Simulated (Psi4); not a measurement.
# Frequency calculation of AlNH4

System: AlNH4 (AlH2(NH2)), SMILES [H][Al]([H])[NH2].
Method: PBE/pcseg-1, RKS (Psi4 1.11).

The geometry was optimised with PBE/pcseg-1.

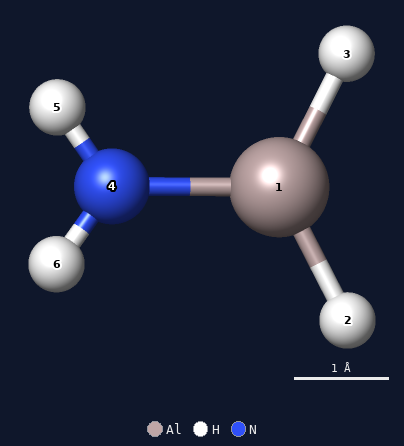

Fig. 1: The input geometry (ball-and-stick view, seen on its broad side; atoms are numbered from 1 in the order of the input). Sticks mark near contacts.

Input (run.py)
```python
import numpy as np
from ase.calculators.psi4 import Psi4
from ase.io import read
from ase.vibrations import Vibrations

a = read('alh4n.xyz')
calc = Psi4(atoms=a, method='pbe', basis='pcseg-1', memory='1600MB', num_threads=1, charge=0, multiplicity=1, label='alh4n')
a.calc = calc

vib = Vibrations(a, delta=0.02)
vib.run()
vib.summary()
```

File alh4n.xyz
```
6
AlH4N
Al     0.416423     0.716171     0.003660
H      1.890570     0.701655     0.613837
H     -0.331490     1.988482    -0.611408
N     -0.482652    -0.831784    -0.004722
H     -1.429271    -0.954473    -0.372634
H     -0.134602    -1.723208     0.356972
```

Hardware: 1 thread of Intel Xeon (Sapphire Rapids), 16 GiB of memory available, shared host.

Run as:
```bash
python run.py
```

Output
```
gradient() will perform analytic gradient computation.

   => Loading Basis Set <=

    Name: PCSEG-1
    Role: ORBITAL
    Keyword: BASIS

         ---------------------------------------------------------
                                   SCF
                              RKS Reference
                        1 Threads,   1525 MiB Core
         ---------------------------------------------------------

  ==> Geometry <==

    Molecular point group: c1
    Full point group: C1

    Geometry (in Angstrom), charge = 0, multiplicity = 1:

       Center              X                  Y                   Z               Mass
    ------------   -----------------  -----------------  -----------------  -----------------
         AL           0.317073885989     0.545377706327     0.002783646168    26.981538530000
         H            1.791220885989     0.530861706327     0.612960646168     1.007825032230
         H           -0.430839114011     1.817688706327    -0.612284353832     1.007825032230
         N           -0.582001114011    -1.002577293673    -0.005598353832    14.003074004430
         H           -1.528620114011    -1.125266293673    -0.373510353832     1.007825032230
         H           -0.233951114011    -1.894001293673     0.376095646168     1.007825032230

  Running in c1 symmetry.

  Rotational constants: A =      3.06239  B =      0.42755  C =      0.37518 [cm^-1]
  Rotational constants: A =  91808.11081  B =  12817.57457  C =  11247.55519 [MHz]
  Nuclear repulsion =   51.857915322033556

  Charge       = 0
  Multiplicity = 1
  Electrons    = 24
  Nalpha       = 12
  Nbeta        = 12

  ==> Algorithm <==

  SCF Algorithm Type is DF.
  DIIS enabled.
  MOM disabled.
  Fractional occupation disabled.
  Guess Type is SAD.
  Energy threshold   = 1.00e-08
  Density threshold  = 1.00e-08
  Integral threshold = 1.00e-12

  ==> Primary Basis <==

  Basis Set: PCSEG-1
    Blend: PCSEG-1
    Number of shells: 26
    Number of basis functions: 52
    Number of Cartesian functions: 54
    Spherical Harmonics?: true
    Max angular momentum: 2

  ==> DFT Potential <==

   => LibXC <=

    Version 7.1.2

   => Composite Functional: PBE <=

    PBE GGA Exchange-Correlation Functional

    Deriv               =              1
    GGA                 =           TRUE
    Meta                =          FALSE

    Exchange Hybrid     =          FALSE
    MP2 Hybrid          =          FALSE

   => Exchange Functionals <=

    1.0000     XC_GGA_X_PBE

   => Correlation Functionals <=

    1.0000     XC_GGA_C_PBE

   => LibXC Density Thresholds  <==

    XC_GGA_C_PBE:  1.00E-12
    XC_GGA_X_PBE:  1.00E-15

   => Molecular Quadrature <=

    Radial Scheme          =       TREUTLER
    Pruning Scheme         =           NONE
    Nuclear Scheme         =       TREUTLER

    Blocking Scheme        =         OCTREE
    BS radius alpha        =              1
    Pruning alpha          =              1
    Radial Points          =             75
    Spherical Points       =            302
    Total Points           =         131480
    Total Blocks           =           1035
    Max Points             =            256
    Max Functions          =             52
    Weights Tolerance      =       1.00E-15

   => Loading Basis Set <=

    Name: (PCSEG-1 AUX)
    Role: JKFIT
    Keyword: DF_BASIS_SCF

  ==> Integral Setup <==

  DFHelper Memory: AOs need 0.007 GiB; user supplied 0.948 GiB.
  SCF_SUBTYPE=INCORE selected. In-core MEM_DF algorithm will be used.
  Using in-core AOs.

  ==> MemDFJK: Density-Fitted J/K Matrices <==

    J tasked:                   Yes
    K tasked:                    No
    wK tasked:                   No
    Memory [MiB]:               970
    Algorithm:                 Core
    Schwarz Cutoff:           1E-12
    Mask sparsity (%):       0.0740
    Fitting Condition:        1E-10

   => Auxiliary Basis Set <=

  Basis Set: (PCSEG-1 AUX)
    Blend: DEF2-UNIVERSAL-JKFIT
    Number of shells: 87
    Number of basis functions: 277
    Number of Cartesian functions: 328
    Spherical Harmonics?: true
    Max angular momentum: 4

  Cached 100.0% of DFT collocation blocks in 0.170 [GiB].

  Minimum eigenvalue in the overlap matrix is 3.2332532521E-02.
  Reciprocal condition number of the overlap matrix is 7.0700348463E-03.
    Using symmetric orthogonalization.

  ==> Pre-Iterations <==

  SCF Guess: Superposition of Atomic Densities via on-the-fly atomic UHF (no occupation information).

   -------------------------
    Irrep   Nso     Nmo
   -------------------------
     A         52      52
   -------------------------
    Total      52      52
   -------------------------

  ==> Iterations <==

                           Total Energy        Delta E     RMS |[F,P]|

   @DF-RKS iter SAD:  -298.81045350463461   -2.98810e+02   0.00000e+00
   @DF-RKS iter   1:  -298.94359263152609   -1.33139e-01   1.85233e-02 DIIS/ADIIS
   @DF-RKS iter   2:  -296.93407803798112    2.00951e+00   3.36786e-02 DIIS/ADIIS
   @DF-RKS iter   3:  -299.34702685874532   -2.41295e+00   2.71408e-03 DIIS/ADIIS
   @DF-RKS iter   4:  -299.36684839926926   -1.98215e-02   1.17561e-03 DIIS/ADIIS
   @DF-RKS iter   5:  -299.37036188748459   -3.51349e-03   1.58480e-04 DIIS/ADIIS
   @DF-RKS iter   6:  -299.37040444997547   -4.25625e-05   3.82523e-05 DIIS
   @DF-RKS iter   7:  -299.37040744096328   -2.99099e-06   5.56723e-06 DIIS
   @DF-RKS iter   8:  -299.37040750547590   -6.45126e-08   1.04616e-06 DIIS
   @DF-RKS iter   9:  -299.37040750712714   -1.65124e-09   2.19653e-07 DIIS
   @DF-RKS iter  10:  -299.37040750719922   -7.20775e-11   2.77109e-08 DIIS
   @DF-RKS iter  11:  -299.37040750719984   -6.25278e-13   2.31365e-09 DIIS
  Energy and wave function converged.

  ==> Post-Iterations <==

   Electrons on quadrature grid:
      Ntotal   =   24.0000153701 ; deviation = 1.537e-05

    Orbital Energies [Eh]
    ---------------------

    Doubly Occupied:

       1A    -55.353587     2A    -13.962965     3A     -3.921439
       4A     -2.530873     5A     -2.523811     6A     -2.522579
       7A     -0.747159     8A     -0.424677     9A     -0.391208
      10A     -0.302092    11A     -0.259103    12A     -0.224135

    Virtual:

      13A     -0.051802    14A     -0.007781    15A      0.023966
      16A      0.058884    17A      0.077259    18A      0.095838
      19A      0.111810    20A      0.136903    21A      0.157662
      22A      0.239136    23A      0.455345    24A      0.459505
      25A      0.531183    26A      0.537225    27A      0.545408
      28A      0.583875    29A      0.683868    30A      0.689678
      31A      0.736667    32A      0.788990    33A      0.900004
      34A      0.919565    35A      1.075956    36A      1.420902
      37A      1.712303    38A      1.829746    39A      1.833506
      40A      1.866726    41A      1.892452    42A      1.964314
      43A      1.970124    44A      2.155697    45A      2.195942
      46A      2.269996    47A      2.374870    48A      2.380066
      49A      2.469582    50A      2.736497    51A      3.107093
      52A      3.231482

    Final Occupation by Irrep:
              A
    DOCC [    12 ]
    NA   [    12 ]
    NB   [    12 ]

  @DF-RKS Final Energy:  -299.37040750719984

   => Energetics <=

    Nuclear Repulsion Energy =             51.8579153220335556
    One-Electron Energy =                -517.0703941549716092
    Two-Electron Energy =                 192.6485171243401169
    DFT Exchange-Correlation Energy =     -26.8064457986018709
    Empirical Dispersion Energy =           0.0000000000000000
    VV10 Nonlocal Energy =                  0.0000000000000000
    Total Energy =                       -299.3704075071998432

Computation Completed

Properties will be evaluated at   0.000000,   0.000000,   0.000000 [a0]

Properties computed using the SCF density matrix

 Multipole Moments:

 ------------------------------------------------------------------------------------
     Multipole            Electronic (a.u.)      Nuclear  (a.u.)        Total (a.u.)
 ------------------------------------------------------------------------------------

 L = 1.  Multiply by 2.5417464519 to convert [e a0] to [Debye]
 Dipole X            :          0.4040426           -0.6694104           -0.2653678
 Dipole Y            :          0.6781195           -1.1316588           -0.4535393
 Dipole Z            :          0.0133358            0.0004923            0.0138281
 Magnitude           :                                                    0.5256512

 ------------------------------------------------------------------------------------

	total time  =          2 seconds =       0.03 minutes

         ------------------------------------------------------------
                                   SCF GRAD
         ------------------------------------------------------------

  ==> Geometry <==

    Molecular point group: c1
    Full point group: C1

    Geometry (in Angstrom), charge = 0, multiplicity = 1:

       Center              X                  Y                   Z               Mass
    ------------   -----------------  -----------------  -----------------  -----------------
         AL           0.317073885989     0.545377706327     0.002783646168    26.981538530000
         H            1.791220885989     0.530861706327     0.612960646168     1.007825032230
         H           -0.430839114011     1.817688706327    -0.612284353832     1.007825032230
         N           -0.582001114011    -1.002577293673    -0.005598353832    14.003074004430
         H           -1.528620114011    -1.125266293673    -0.373510353832     1.007825032230
         H           -0.233951114011    -1.894001293673     0.376095646168     1.007825032230

  Nuclear repulsion =   51.857915322033556

  ==> Basis Set <==

  Basis Set: PCSEG-1
    Blend: PCSEG-1
    Number of shells: 26
    Number of basis functions: 52
    Number of Cartesian functions: 54
    Spherical Harmonics?: true
    Max angular momentum: 2

  ==> DFJKGrad: Density-Fitted SCF Gradients <==

    Gradient:                    1
    J tasked:                  Yes
    K tasked:                   No
    wK tasked:                  No
    Integrals threads:           1
    Memory [MiB]:             1144
    Schwarz Cutoff:          1E-12
    Fitting Condition:       1E-10

   => Auxiliary Basis Set <=

  Basis Set: (PCSEG-1 AUX)
    Blend: DEF2-UNIVERSAL-JKFIT
    Number of shells: 87
    Number of basis functions: 277
    Number of Cartesian functions: 328
    Spherical Harmonics?: true
    Max angular momentum: 4

  ==> DFT Potential <==

   => LibXC <=

    Version 7.1.2

   => Composite Functional: PBE <=

    PBE GGA Exchange-Correlation Functional

    Deriv               =              1
    GGA                 =           TRUE
    Meta                =          FALSE

    Exchange Hybrid     =          FALSE
    MP2 Hybrid          =          FALSE

   => Exchange Functionals <=

    1.0000     XC_GGA_X_PBE

   => Correlation Functionals <=

    1.0000     XC_GGA_C_PBE

   => LibXC Density Thresholds  <==

    XC_GGA_C_PBE:  1.00E-12
    XC_GGA_X_PBE:  1.00E-15

   => Molecular Quadrature <=

    Radial Scheme          =       TREUTLER
    Pruning Scheme         =           NONE
    Nuclear Scheme         =       TREUTLER

    Blocking Scheme        =         OCTREE
    BS radius alpha        =              1
    Pruning alpha          =              1
    Radial Points          =             75
    Spherical Points       =            302
    Total Points           =         131480
    Total Blocks           =           1035
    Max Points             =            256
    Max Functions          =             52
    Weights Tolerance      =       1.00E-15

  -Total Gradient:
     Atom            X                  Y                   Z
    ------   -----------------  -----------------  -----------------
       1        0.000496331518    -0.000244157763     0.000501836572
       2       -0.000337938152    -0.000118323782    -0.000291014040
       3       -0.000342350338     0.000204439179    -0.000127649043
       4       -0.001816832345     0.005078386670    -0.002453362573
       5       -0.000388261828     0.000479370593    -0.000380558433
       6        0.002392182767    -0.005395782493     0.002750533251

	total time  =          1 seconds =       0.02 minutes
```

Standard output
```
---------------------
  #    meV     cm^-1
---------------------
  0    2.5i     20.2i
  1    0.2i      1.6i
  2    0.1i      0.9i
  3    0.1i      0.7i
  4    0.7       5.6
  5    4.7      38.2
  6   50.3     405.4
  7   54.1     436.4
  8   62.3     502.2
  9   71.3     575.3
 10   88.4     713.1
 11   88.7     715.6
 12   98.8     797.2
 13  185.3    1494.9
 14  233.5    1883.6
 15  235.8    1901.9
 16  430.7    3473.8
 17  442.2    3566.9
---------------------
Zero-point energy: 1.023 eV
```

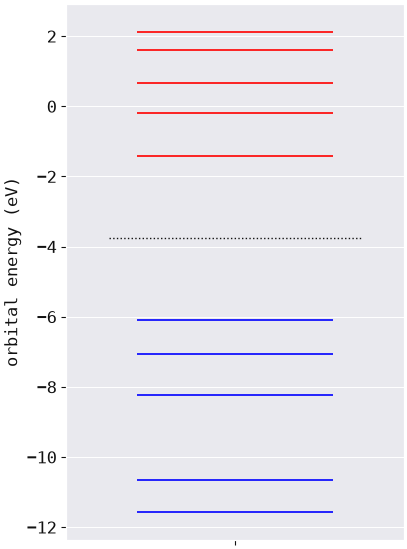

Fig. 2: Orbital energies near the frontier; the dotted line parts filled from empty levels, and levels within 0.02 eV of each other stand side by side. Highest filled −6.10 eV, lowest empty −1.41 eV, 4.69 eV apart.

Summary

```json
{"quantity": "outcome", "value": "converged"}
{"quantity": "total energy", "value": "−299.370463 hartree"}
{"quantity": "basis functions", "value": "52"}
{"quantity": "HOMO", "value": "−6.10 eV"}
{"quantity": "LUMO", "value": "−1.41 eV"}
{"quantity": "dipole moment", "value": "1.34 D"}
{"quantity": "wall time", "value": "2.1 min"}
{"quantity": "peak memory", "value": "1 GiB"}
```
